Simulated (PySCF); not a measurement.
# [C5H3]+ (SMILES C#C[c+]1cc1) at HF/6-311G(2df,2pd) (max memory mb 1860)

What is the vertical ionisation energy of [C5H3]+ at HF/6-311G(2df,2pd) (max memory mb 1860)? Input form: a Python script.

The results are computed with PySCF 2.14.0.

### 1 The system as given

The species is [C5H3]+ (8 atoms), typed as a singlet with charge +1. SMILES: `C#C[c+]1cc1`. The coordinates come from a GFN2-xTB relaxation.

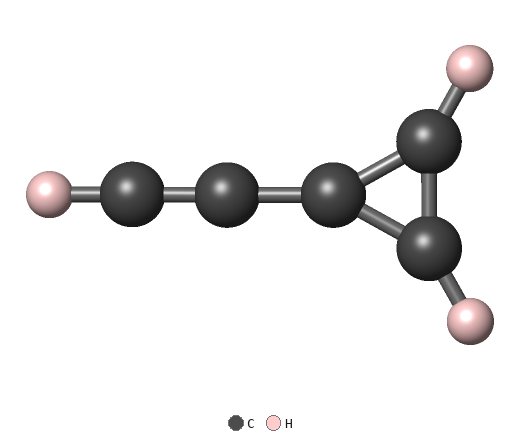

The structure, seen from a chosen angle (carbon dark grey, hydrogen pink).

### 2 A single-point energy at HF/6-311G(2df,2pd) (max memory mb 1860)

The input, run.py:

```python
from pyscf import gto, scf

mol = gto.M(
    atom=[
    ('C', (-0.862560, 1.875480, 1.159810)),
    ('C', (-0.425870, 0.914430, 0.566020)),
    ('C', (0.071760, -0.159740, -0.099560)),
    ('C', (1.146870, -0.968630, -0.486750)),
    ('C', (-0.105080, -1.287640, -0.909580)),
    ('H', (-1.252070, 2.710290, 1.679100)),
    ('H', (2.198040, -1.162780, -0.452860)),
    ('H', (-0.771090, -1.921400, -1.456180)),
],
    max_memory=1860,
    verbose=3,
    basis='6-311g(2df,2pd)',
    charge=1,
)

hf = scf.RHF(mol)
hf.conv_tol = 1e-10
hf.kernel()
if not hf.converged:
    hf = hf.newton().run(hf.mo_coeff, hf.mo_occ)

e_tot = hf.e_tot
print('Final energy', e_tot)
```

Launch:

```sh
$ OMP_NUM_THREADS=1 python run.py
```

Output:

```text
converged SCF energy = -190.739692783208
Final energy -190.73969278320754
```

Run time: 19 s. Hardware: 1 thread of Arm Neoverse V1, shared host; peak memory 1.4 GiB.

### 3 Doublet [C5H3]2+

The input, start.xyz:

```xyz
8

C     -0.862560     1.875480     1.159810
C     -0.425870     0.914430     0.566020
C      0.071760    -0.159740    -0.099560
C      1.146870    -0.968630    -0.486750
C     -0.105080    -1.287640    -0.909580
H     -1.252070     2.710290     1.679100
H      2.198040    -1.162780    -0.452860
H     -0.771090    -1.921400    -1.456180
```

The input, job.py:

```python
from pyscf import gto, scf

mol = gto.Mole()
mol.atom = 'start.xyz'
mol.basis = '6-311g(2df,2pd)'
mol.charge = 2
mol.spin = 1
mol.max_memory = 1860
mol.verbose = 3
mol.build()

mf = scf.UHF(mol)
mf.conv_tol = 1e-10
mf.kernel()
if not mf.converged:
    mf = mf.newton().run(mf.mo_coeff, mf.mo_occ)

e_tot = mf.e_tot
print('E(%s) = %.9f' % ('HF', e_tot))
```

Launch:

```sh
$ OMP_NUM_THREADS=1 python job.py
```

Output:

```text
converged SCF energy = -190.198000652554  <S^2> = 0.76451162  2S+1 = 2.0144594
E(HF) = -190.198000653
```

It took 45 s on 1 thread of Arm Neoverse V1, shared host; peak memory 1.4 GiB.

### 4 What came out

At HF/6-311G(2df,2pd) (max memory mb 1860):

| quantity | value |
| --- | --- |
| singlet [C5H3]+: total energy | -190.73969 Eh |
| singlet [C5H3]+: HOMO energy | -16.37 eV |
| singlet [C5H3]+: LUMO energy | -3.91 eV |
| singlet [C5H3]+: HOMO–LUMO gap | 12.46 eV |
| doublet [C5H3]2+: total energy | -190.19800 Eh |
| doublet [C5H3]2+: HOMO energy (highest over α and β) | -24.11 eV |
| doublet [C5H3]2+: LUMO energy (lowest over α and β) | -13.25 eV |
| doublet [C5H3]2+: ⟨S²⟩ | 0.765 |
| vertical ionisation energy (to the doublet dication) | 14.740 eV |

In words: Removing an electron at fixed nuclei costs 14.74 eV (340 kcal/mol). −ε(HOMO) before ionisation, 16.37 eV, is 1.63 eV above this ionisation energy. Mulliken charges (singlet [C5H3]+) run from -0.43 on C2 to +0.43 on C1.
